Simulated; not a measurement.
# Bands of SnS₂ along high-symmetry lines

A single layer of SnS₂ with a hexagonal cell, 3.0 Å from its lowest to its highest nuclei, a = 3.620 Å in the plane. The plot shows bands calculated with the PBEsol functional (a plane-wave cutoff of 420 eV and 6 × 6 × 1 k-points). Dots are the computed points. Zero is the top of the valence band.

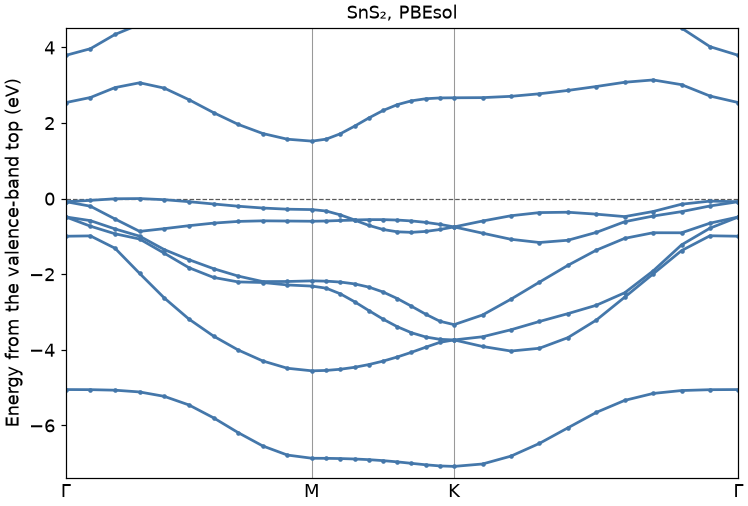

**Where on the path does the valence band peak?** Between Γ and M (about 30 % of the way from Γ).

**Where does the lowest empty state lie?** At M.

**Is the gap on this path direct, and how large is it?** Indirect, 1.52 eV; the smallest vertical gap is 1.81 eV.

Gaps from PBEsol tend to fall short of measured ones, often by a third or more. Spin–orbit coupling is left out.

Cost of the run (SCF and bands, PBEsol, SnS2, 3 atoms, k-mesh 6×6×1, cutoff 420 eV): 1.9 s of wall time on 4 threads of Arm Neoverse V2, shared host.
